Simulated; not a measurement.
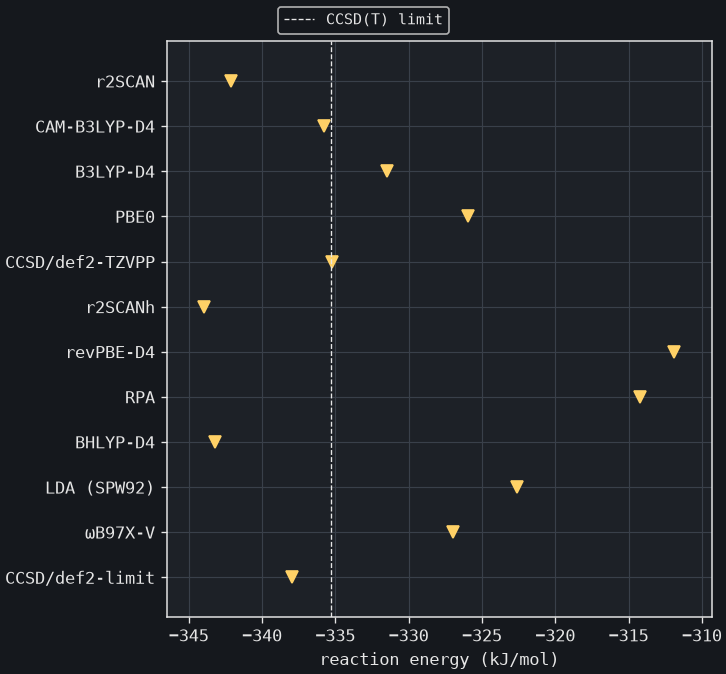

Electronic reaction energy of CH₆AlBO ([CH3][AlH][BH]O) + CH₆AlBO (BO[CH2][AlH2]) → CH₆AlBO (B[O][AlH][CH3]) + CH₆AlBO (OB[CH2][AlH2]) (SMILES in brackets) at several levels (functionals in def2-TZVPP unless a basis is named), isolated molecules at PBE0-D4 triple-zeta geometries, minima by their frequencies, no zero-point or thermal terms. The line is frozen-core CCSD(T) at the basis limit (MP2 extrapolated from triple and quadruple zeta, plus CCSD(T) less MP2 in a smaller set). RPA holds a correlation term that converges slowly with the basis, so part of the distance to the limit is basis error. No dispersion term is added to r2SCAN, PBE0 and r2SCANh. The distance of CCSD/def2-TZVPP to the limit includes basis error.

What range do the values span, the line included?

Answer. From −343.9 kJ/mol (r2SCANh) to −311.9 kJ/mol (revPBE-D4).

Give the values.

Answer.
| level | kJ/mol | less CCSD(T) limit |
| --- | --- | --- |
| r2SCAN | −342.1 | −6.8 |
| CAM-B3LYP-D4 | −335.8 | −0.5 |
| B3LYP-D4 | −331.4 | 3.9 |
| PBE0 | −326.0 | 9.4 |
| CCSD/def2-TZVPP | −335.2 | 0.1 |
| r2SCANh | −343.9 | −8.6 |
| revPBE-D4 | −311.9 | 23.4 |
| RPA | −314.2 | 21.1 |
| BHLYP-D4 | −343.2 | −7.9 |
| LDA (SPW92) | −322.6 | 12.7 |
| ωB97X-V | −327.0 | 8.3 |
| CCSD/def2-limit | −337.9 | −2.6 |
| CCSD(T) limit | −335.3 | 0.0 |

Known limits of this run: one conformer of each flexible molecule.
